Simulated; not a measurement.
# GeP₂H (sextet): inputs that go wrong

2 inputs are run for GeP₂H (sextet) as typed; the log has to tell whether the result can be used and what must change.

Program: an electronic-structure code, Gaussian basis. Level of theory: the settings change from run to run. These are calculated values, not measurements.

32 further runs of the same task are left out: 5 for a known fault of the program, 11 that didn't finish, 16 set aside as unsound or not needed.

**1. The system**

The geometry is a PBE0/def2-TZVP stationary point (not a proven minimum) of the parent state, kept for this charge and spin. No spin-orbit coupling is included. The filled d shell of Ge may be among the frozen orbitals whatever the setting's name suggests; the logs give the count.

4 atoms, charge 0, spin multiplicity 6.

Atoms are counted from 1 here; the program's logs count them from 0.

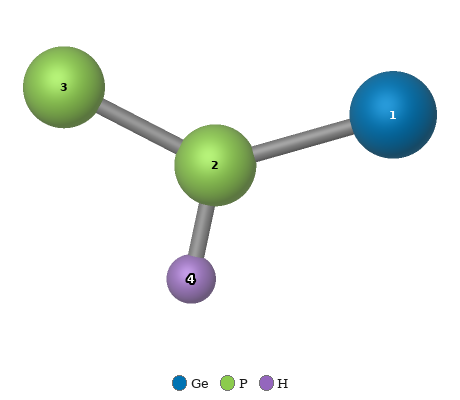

The geometry (germanium blue, phosphorus green, hydrogen purple); atoms are numbered from 1 in the order of the file.

**2. Attempt 1**

in.yaml

```yaml
crystal:
  periodic: [false, false, false]
  atoms:
    - {symbol: Ge, position_ang: [0.000000, -0.119118, 1.424328]}
    - {symbol: P, position_ang: [0.000000, 0.557898, -0.721905]}
    - {symbol: P, position_ang: [0.000000, -0.342056, -2.586585]}
    - {symbol: H, position_ang: [0.000000, 1.951740, -0.979040]}
basis:
  gaussian: {orbitals: def2-SVP}
magnetization: {spin_polarized: false, initial_magnetization: 5}
hamiltonian: {xc: r2scan}
correlation: {method: fic_mrcisd_q, electrons: outside_noble_gas, active_space: {window: {electrons: 7, orbitals: 7}}}
```

Run with:

```
dft run in.yaml --threads 1 --pin off --events-out ev --progress --plain --max-ram 2393MiB
```

Standard output:

```text
Error: invalid value for `correlation.active_space`: it starts from restricted Hartree–Fock orbitals; set hamiltonian.xc: hf without magnetization.spin_polarized
```

It took 0.03 s on 1 thread of Arm Neoverse V2, shared host.

What is wrong: The run was refused. An active space is asked on a functional's orbitals. Cure: start from Hartree-Fock.

**3. Attempt 2**

in.yaml

```yaml
crystal:
  periodic: [false, false, false]
  atoms:
    - {symbol: Ge, position_ang: [0.000000, -0.119118, 1.424328]}
    - {symbol: P, position_ang: [0.000000, 0.557898, -0.721905]}
    - {symbol: P, position_ang: [0.000000, -0.342056, -2.586585]}
    - {symbol: H, position_ang: [0.000000, 1.951740, -0.979040]}
basis:
  gaussian: {orbitals: 6-31G}
magnetization: {spin_polarized: false, initial_magnetization: 5}
correlation: {method: sc_nevpt2, electrons: outside_noble_gas, active_space: {window: {electrons: 7, orbitals: 7}, states: [{multiplicity: 6, weights: [1, 1]}], root: 2}}
```

Same command.

Standard output:

```text
Error: the active space averages no state 2, counted from zero
```

It took 0.03 s on 1 thread of Arm Neoverse V2, shared host.

What is wrong: The run was refused. The root asked for lies beyond the states averaged. To mend it, average more states or name a lower root.

**4. How the runs ended**

| attempt | level | ended | cause | time |
| --- | --- | --- | --- | --- |
| 1 | MRCISD+Q(7,7)/def2-SVP | refused | an active space is asked on a functional's orbitals | 0.03 s |
| 2 | NEVPT2(7,7)/6-31G | refused | the root asked for lies beyond the states averaged | 0.03 s |

2 refused.
